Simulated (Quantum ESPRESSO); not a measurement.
# ordered Ga(1-x)Al(x)N in the cubic cell: a series in the share x of Al, part 4 of 7

Aim: how the results for ordered Ga(1-x)Al(x)N in the cubic cell change with the share x of Al.

Quantum ESPRESSO 7.5; plane-wave DFT, PBE, GBRV ultrasoft pseudopotentials.

So far. Step 2 (Variable-cell relaxation, 0):  The last row is no step: it is a fresh SCF in the final cell with a new plane-wave basis, +0 meV from the row before.

### Step 5. Variable-cell relaxation, 0.25

System of this step: Ga(1-x)Al(x)N, x = 1/4, cubic cell. It takes space group P-43m (No. 215, cubic). The conventional cell has a = 4.513 Å, b = 4.513 Å, c = 4.513 Å, α = 90.00°, β = 90.00°, γ = 90.00°. Al has 4 N at 1.95 Å nearest. Nearest to Ga lie 4 N at 1.95 Å. N has 1 Al at 1.95 Å and 3 Ga at 1.95 Å nearest. Farther neighbours and most contacts between anions are not listed.

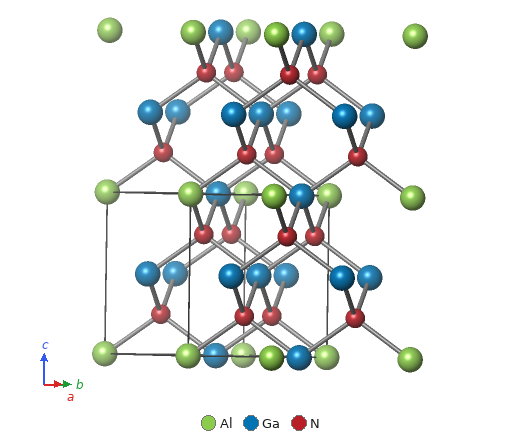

The cell of this step (aluminium green, gallium blue, nitrogen red). Bonds to atoms that aren't drawn are left out. 2×1×2 cells are drawn. Some periodic images of atoms are drawn too.

m1.relax.in

```
&control
  prefix = 'm1.relax'
  outdir = './out'
  pseudo_dir = './pseudo'
  nstep = 60
  forc_conv_thr = 0.0004
  calculation = 'vc-relax'
/
&system
  ibrav = 0
  nat = 8
  ntyp = 3
  ecutwfc = 50
  ecutrho = 250
  occupations = 'fixed'
/
&electrons
  conv_thr = 1e-10
  mixing_beta = 0.6
  electron_maxstep = 120
/
&ions
/
&cell
  cell_dofree = 'xyz'
  press_conv_thr = 0.3
/
ATOMIC_SPECIES
  Al  26.9815  al_pbe_v1.uspp.F.UPF
  Ga  69.7230  ga_pbe_v1.4.uspp.F.UPF
  N   14.0070  n_pbe_v1.2.uspp.F.UPF
CELL_PARAMETERS angstrom
  4.51250000000000 0.00000000000000 0.00000000000000
  0.00000000000000 4.51250000000000 0.00000000000000
  0.00000000000000 0.00000000000000 4.51250000000000
ATOMIC_POSITIONS crystal
  Al  0.000000000000 0.000000000000 0.000000000000
  Ga  0.500000000000 0.500000000000 0.000000000000
  Ga  0.500000000000 0.000000000000 0.500000000000
  Ga  0.000000000000 0.500000000000 0.500000000000
  N   0.250000000000 0.250000000000 0.250000000000
  N   0.750000000000 0.750000000000 0.250000000000
  N   0.750000000000 0.250000000000 0.750000000000
  N   0.250000000000 0.750000000000 0.750000000000
K_POINTS automatic
  4 4 4 0 0 0
```

Run with:

```console
$ OMP_NUM_THREADS=1 mpirun -n 4 pw.x -nk 4 -in m1.relax.in > m1.relax.out
```

Output:

```text
[banner, memory and clock lines left out]
Program PWSCF v.7.5 starts
[...]
Message from routine setup:
[...]
number of electrons       =        80.00
     number of Kohn-Sham states=           40
     kinetic-energy cutoff     =      50.0000  Ry
     charge density cutoff     =     250.0000  Ry
[...]
number of k points=    10
[...]
Dense  grid:    41395 G-vectors     FFT dimensions: (  45,  45,  45)
[...]
Starting wfcs are   56 randomized atomic wfcs
[...]
estimated scf accuracy    <      12.80404038 Ry
[...]
estimated scf accuracy    <       7.05118693 Ry
[...]
estimated scf accuracy    <       0.27501510 Ry
[...]
estimated scf accuracy    <       0.02516425 Ry
[...]
estimated scf accuracy    <       0.00254662 Ry
[...]
estimated scf accuracy    <       0.00136043 Ry
[...]
estimated scf accuracy    <       0.00015210 Ry
[...]
estimated scf accuracy    <       0.00000518 Ry
[...]
estimated scf accuracy    <       0.00000076 Ry
[...]
estimated scf accuracy    <          6.4E-09 Ry
[...]
estimated scf accuracy    <          6.1E-09 Ry
[...]
estimated scf accuracy    <          5.0E-10 Ry
[...]
highest occupied level (ev):     9.5654
!    total energy              =   -1333.69084514 Ry
     estimated scf accuracy    <          1.1E-11 Ry
[...]
one-electron contribution =   -1116.30499898 Ry
     hartree contribution      =     599.47842812 Ry
     xc contribution           =    -172.00797071 Ry
     ewald contribution        =    -644.85630357 Ry
     convergence has been achieved in  13 iterations
[...]
Total force =     0.077654     Total SCF correction =     0.000000
[...]
estimated scf accuracy    <       0.00148437 Ry
[...]
estimated scf accuracy    <       0.00016776 Ry
[...]
estimated scf accuracy    <       0.00000442 Ry
[...]
estimated scf accuracy    <       0.00000048 Ry
[...]
estimated scf accuracy    <       0.00000008 Ry
[...]
estimated scf accuracy    <          8.4E-09 Ry
[...]
estimated scf accuracy    <          2.5E-09 Ry
[...]
estimated scf accuracy    <          2.7E-10 Ry
[...]
highest occupied level (ev):     9.5176
!    total energy              =   -1333.69555070 Ry
     estimated scf accuracy    <          1.3E-11 Ry
[...]
one-electron contribution =   -1113.83029406 Ry
     hartree contribution      =     598.12691088 Ry
     xc contribution           =    -171.99814798 Ry
     ewald contribution        =    -645.99401954 Ry
     convergence has been achieved in   9 iterations
[...]
Total force =     0.043185     Total SCF correction =     0.000003
[...]
estimated scf accuracy    <       0.00196452 Ry
[...]
estimated scf accuracy    <       0.00022229 Ry
[...]
estimated scf accuracy    <       0.00000640 Ry
[...]
estimated scf accuracy    <       0.00000065 Ry
[...]
estimated scf accuracy    <       0.00000010 Ry
[...]
estimated scf accuracy    <       0.00000002 Ry
[...]
estimated scf accuracy    <          3.3E-09 Ry
[...]
estimated scf accuracy    <          4.5E-10 Ry
[...]
highest occupied level (ev):     9.5047
!    total energy              =   -1333.69755317 Ry
     estimated scf accuracy    <          8.6E-12 Ry
[...]
one-electron contribution =   -1110.10202772 Ry
     hartree contribution      =     596.26146900 Ry
     xc contribution           =    -172.00350049 Ry
     ewald contribution        =    -647.85349396 Ry
     convergence has been achieved in   9 iterations
[...]
Total force =     0.003121     Total SCF correction =     0.000001
[...]
estimated scf accuracy    <       0.00001075 Ry
[...]
estimated scf accuracy    <       0.00000115 Ry
[...]
estimated scf accuracy    <       0.00000003 Ry
[...]
estimated scf accuracy    <          3.6E-09 Ry
[...]
estimated scf accuracy    <          5.9E-10 Ry
[...]
estimated scf accuracy    <          7.1E-11 Ry
[...]
estimated scf accuracy    <          2.2E-11 Ry
[...]
highest occupied level (ev):     9.4983
!    total energy              =   -1333.69756350 Ry
     estimated scf accuracy    <          1.5E-12 Ry
[...]
one-electron contribution =   -1109.94329483 Ry
     hartree contribution      =     596.16599599 Ry
     xc contribution           =    -172.00197370 Ry
     ewald contribution        =    -647.91829095 Ry
     convergence has been achieved in   8 iterations
[...]
Total force =     0.000099     Total SCF correction =     0.000004
[...]
number of electrons       =        80.00
     number of Kohn-Sham states=           40
     kinetic-energy cutoff     =      50.0000  Ry
     charge density cutoff     =     250.0000  Ry
[...]
number of k points=    10
[...]
Dense  grid:    41395 G-vectors     FFT dimensions: (  45,  45,  45)
[...]
Starting wfcs are   56 randomized atomic wfcs
[...]
estimated scf accuracy    <      14.89486038 Ry
[...]
estimated scf accuracy    <       9.38695401 Ry
[...]
estimated scf accuracy    <       0.46020339 Ry
[...]
estimated scf accuracy    <       0.07121544 Ry
[...]
estimated scf accuracy    <       0.00474600 Ry
[...]
estimated scf accuracy    <       0.00255208 Ry
[...]
estimated scf accuracy    <       0.00028263 Ry
[...]
estimated scf accuracy    <       0.00000219 Ry
[...]
estimated scf accuracy    <       0.00000447 Ry
[...]
estimated scf accuracy    <       0.00000029 Ry
[...]
estimated scf accuracy    <       0.00000006 Ry
[...]
estimated scf accuracy    <       0.00000004 Ry
[...]
estimated scf accuracy    <          5.0E-11 Ry
[...]
estimated scf accuracy    <          1.4E-09 Ry
[...]
estimated scf accuracy    <          7.9E-11 Ry
[...]
estimated scf accuracy    <          3.4E-11 Ry
[...]
highest occupied level (ev):     9.4983
!    total energy              =   -1333.69756350 Ry
     estimated scf accuracy    <          2.2E-12 Ry
[...]
one-electron contribution =   -1109.94328650 Ry
     hartree contribution      =     596.16598712 Ry
     xc contribution           =    -172.00197316 Ry
     ewald contribution        =    -647.91829095 Ry
     convergence has been achieved in  17 iterations
[...]
Total force =     0.000099     Total SCF correction =     0.000001
[...]
```

The job ended after 59 s (4 MPI ranks of Arm Neoverse V1, shared host; peak memory 0.45 GiB; 4 min of CPU time).

The steps of the relaxation:

```tsv
step	energy less that of the first step (eV)	largest force (eV/Å)	volume (Å³)
1	0.0000	0.9983	91.89
2	-0.0640	0.5552	91.99
3	-0.0913	0.0401	91.85
4	-0.0914	0.0013	91.87
5	-0.0914	0.0013	91.87
```

```tsv
conventional cell, symmetrised	before	after	change
a (Å)	4.513	4.512	-0.0 %
b (Å)	4.513	4.512	-0.0 %
c (Å)	4.513	4.512	-0.0 %
volume (Å³/atom)	11.49	11.48	-0.0 %
```

The atoms that moved most (Å, as changes of fractional coordinates times the final cell):

```tsv
atom	dx	dy	dz	length
N5	-0.026	-0.026	-0.026	0.045
N8	-0.026	0.026	0.026	0.045
N6	0.026	0.026	-0.026	0.045
N7	0.026	-0.026	0.026	0.045
```

 The last row is no step: it is a fresh SCF in the final cell with a new plane-wave basis, +0 meV from the row before.

Numbers from this step:

| Quantity | Value |
| --- | --- |
| free energy | -18145.8798 eV |
| valence top, on the run's zero | 9.498 eV |

### Step 6. Ground state, 0.25

m1.scf.in

```
&control
  prefix = 'm1.scf'
  outdir = './out'
  pseudo_dir = './pseudo'
  calculation = 'scf'
  tprnfor = .true.
/
&system
  ibrav = 0
  nat = 8
  ntyp = 3
  ecutwfc = 40
  ecutrho = 200
  occupations = 'fixed'
  nbnd = 44
/
&electrons
  conv_thr = 1e-09
  mixing_beta = 0.6
  electron_maxstep = 120
/
ATOMIC_SPECIES
  Al  26.9815  al_pbe_v1.uspp.F.UPF
  Ga  69.7230  ga_pbe_v1.4.uspp.F.UPF
  N   14.0070  n_pbe_v1.2.uspp.F.UPF
CELL_PARAMETERS angstrom
  4.51226725900000 0.00000000000000 0.00000000000000
  0.00000000000000 4.51226725900000 0.00000000000000
  0.00000000000000 0.00000000000000 4.51226725900000
ATOMIC_POSITIONS crystal
  Al  0.000000000000 0.000000000000 0.000000000000
  Ga  0.500000000000 0.500000000000 0.000000000000
  Ga  0.500000000000 0.000000000000 0.500000000000
  Ga  0.000000000000 0.500000000000 0.500000000000
  N   0.244255684600 0.244255684600 0.244255684600
  N   0.755744315400 0.755744315400 0.244255684600
  N   0.755744315400 0.244255684600 0.755744315400
  N   0.244255684600 0.755744315400 0.755744315400
K_POINTS automatic
  6 6 6 0 0 0
```

Run with:

```console
$ OMP_NUM_THREADS=1 mpirun -n 4 pw.x -nk 4 -in m1.scf.in > m1.scf.out
```

Output:

```text
[banner, memory and clock lines left out]
Program PWSCF v.7.5 starts
[...]
Message from routine setup:
[...]
number of electrons       =        80.00
     number of Kohn-Sham states=           44
     kinetic-energy cutoff     =      40.0000  Ry
     charge density cutoff     =     200.0000  Ry
[...]
number of k points=    20
[...]
Dense  grid:    29423 G-vectors     FFT dimensions: (  40,  40,  40)
[...]
Starting wfcs are   56 randomized atomic wfcs
[...]
estimated scf accuracy    <      13.20434785 Ry
[...]
estimated scf accuracy    <       7.74219940 Ry
[...]
estimated scf accuracy    <       0.29979752 Ry
[...]
estimated scf accuracy    <       0.04921953 Ry
[...]
estimated scf accuracy    <       0.00447126 Ry
[...]
estimated scf accuracy    <       0.00107653 Ry
[...]
estimated scf accuracy    <       0.00016949 Ry
[...]
estimated scf accuracy    <       0.00000259 Ry
[...]
estimated scf accuracy    <       0.00000061 Ry
[...]
estimated scf accuracy    <       0.00000011 Ry
[...]
estimated scf accuracy    <          1.0E-09 Ry
[...]
highest occupied, lowest unoccupied level (ev):     9.4985   11.6532
!    total energy              =   -1333.68886809 Ry
     estimated scf accuracy    <          4.1E-10 Ry
[...]
one-electron contribution =   -1109.94780774 Ry
     hartree contribution      =     596.18175967 Ry
     xc contribution           =    -172.00452900 Ry
     ewald contribution        =    -647.91829102 Ry
     convergence has been achieved in  12 iterations
[...]
Total force =     0.000129     Total SCF correction =     0.000023
[...]
```

It took 16 s on 4 MPI ranks; peak memory 0.39 GiB.

Read from the output:

```
free energy                          : -18145.7615 eV
valence top, on the run's zero       : 9.499 eV
conduction bottom, on the run's zero : 11.65 eV
gap by band count                    : 2.155 eV
```

### Step 7. Complex band structure, 0.25

m1.cbs.in

```
&inputcond
  outdir = './out'
  prefixl = 'm1.scf'
  band_file = 'm1.cbs'
  ikind = 0
  ewind = 4.0
  epsproj = 1e-05
  nz1 = 7
  energy0 = 5.6
  denergy = -0.2
/
3
  0.00000000 0.00000000 1.00000000
  0.50000000 0.00000000 1.00000000
  0.50000000 0.50000000 1.00000000
34
```

Run with:

```console
$ OMP_NUM_THREADS=1 mpirun -n 4 pwcond.x -in m1.cbs.in > m1.cbs.out
```

Output:

```text
[banner, memory and clock lines left out]
Program PWCOND v.7.5 starts

          URL

     ./out/m1.scf.save/

     IMPORTANT: XC functional enforced from input :
     Exchange-correlation= PBE
                           (   1   4   3   4   0   0   0)
     Any further DFT definition will be discarded
     Please, verify this is what you really want

     Check: negative core charge=   -0.000001
     Reading collected, re-writing distributed wavefunctions

===== INPUT FILE containing the left lead =====

     GEOMETRY:

     lattice parameter (alat)  =       8.5269  a.u.
[...]
0.3697865  -0.0000000  -1.0000000
   0.4435694   0.0000000  -1.0000000
   0.4471669  -0.0000000  -1.0000000
   0.4664058  -0.0000000  -1.0000000
 Left moving states:
   k1(2pi/a)   k2(2pi/a)   E-Ef (eV)
  -0.3697890   0.0000000  -1.0000000
  -0.4435628  -0.0000000  -1.0000000
  -0.4471692   0.0000000  -1.0000000
  -0.4664036   0.0000000  -1.0000000

Note: The following floating-point exceptions are signalling: IEEE_UNDERFLOW_FLAG
Note: The following floating-point exceptions are signalling: IEEE_UNDERFLOW_FLAG
Note: The following floating-point exceptions are signalling: IEEE_UNDERFLOW_FLAG
Note: The following floating-point exceptions are signalling: IEEE_UNDERFLOW_FLAG
```

Run time: 5.2 min. Hardware: 4 MPI ranks; peak memory 0.39 GiB; 21 min of CPU time.

K across = (0, 0) in the cell's reciprocal vectors; values within 0.0025 1/Å of each other count once, columns are sorted by size at each energy, a dash where no further value was kept. The Im kz of the slowest decaying states by energy, zero at the highest filled level of the SCF mesh:

```tsv
energy (eV)	decay 1 (Å⁻¹)	decay 2 (Å⁻¹)	decay 3 (Å⁻¹)
-1.00	0.36	0.398	0.466
-0.40	0.378	0.444	0.519
0.00	0.013	0.023	0.373
0.60	0.15	0.376	0.485
1.00	0.166	0.416	0.492
1.60	0.145	0.363	0.495
2.00	0.085	0.328	0.486
2.60	0.26	0.377	0.482
3.00	0.195	0.278	0.471
3.60	0.446	0.544	0.692
4.00	0.425	0.525	0.706
4.60	0.383	0.486	0.72
5.00	0.11	0.346	0.449
5.60	0.219	0.269	0.367
```

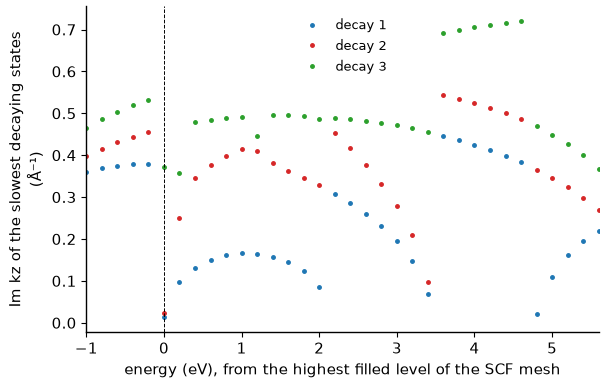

Im kz of the slowest decaying states against energy.

(Part 4 of 7 ends here.)

[Logs are printed without paths, hosts, clocks, repeated set-up lines and the standing remarks that a program may print on its own settings, such as how far it seeks lower states.]

[Hosts, paths, dates, database ids (printed as entryN), source tags and the programs' standing remarks are cut or masked in the printed files.]

[Maps of the electrostatic potential energy from the unnamed code leave out the sawtooth potential of an applied field or a dipole correction, so their vacuum need not be flat; planar profiles and work functions include it.]
